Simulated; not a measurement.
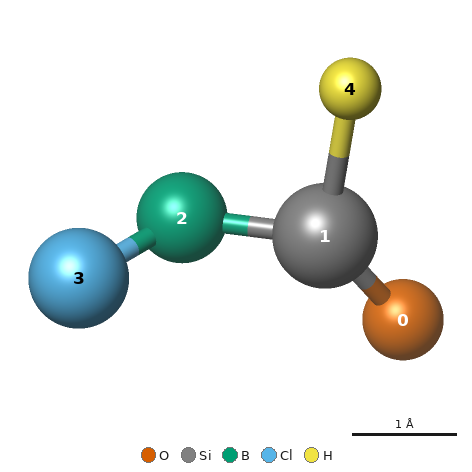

Starting geometry of the run. Atoms are numbered from 0, in the order of the input.

Input:

```yaml
crystal:
  periodic: [false, false, false]
  atoms:
    - {symbol: O, position_ang: [0.170466, 1.635879, -0.711218]}
    - {symbol: Si, position_ang: [0.245827, 0.489509, 0.095750]}
    - {symbol: B, position_ang: [-0.591425, -0.603453, -0.251778]}
    - {symbol: Cl, position_ang: [-0.140249, -1.737098, -0.816664]}
    - {symbol: H, position_ang: [0.315381, 0.215164, 1.683910]}
basis:
  gaussian: {orbitals: def2-SVPD}
total_charge: -1
hamiltonian: {xc: pbe, dispersion: d4}
relax: {f_tol: 0.03, max_steps: 250}
```

It was started with:

```sh
dft run in.yaml --threads 2 --pin off --events-out ev --progress --plain --max-ram 4352MiB
```

Result (its end):

```
912 factors; their error is unknown
mean field -23119.83887510 eV, -849.6384074705 hartree, gradient 1.2e-5 eV, S^2 0.000000; 2 other end points of the search recorded, 0 dependent functions left out
the calculation of the forces begins
reference -23119.83891760 eV, -849.6384090323 hartree; 23, 23 occupied and 79, 79 virtual orbitals, 912 factors
Total energy: -23119.98714590 eV, -849.6438563218 hartree
Atom 0 at     0.286611     2.120929    -0.486864 Å, force    -0.001392    -0.011303     0.015803 eV/Å
Atom 1 at     0.327891     0.670376     0.195428 Å, force     0.004066     0.003927    -0.009896 eV/Å
Atom 2 at    -0.676466    -0.932778    -0.311106 Å, force     0.003250    -0.000545     0.001365 eV/Å
Atom 3 at    -0.284124    -2.472923    -1.139612 Å, force    -0.002048     0.002748     0.002858 eV/Å
Atom 4 at     0.346088     0.614398     1.742155 Å, force    -0.003875     0.005173    -0.010129 eV/Å
Dipole moment:     0.193875    -1.052949    -0.151294 e Å
```

Timing: the run behind this (5 atoms in its input) took 18 s on 2 threads of Arm Neoverse V2. The host was shared, and the program was a development build.
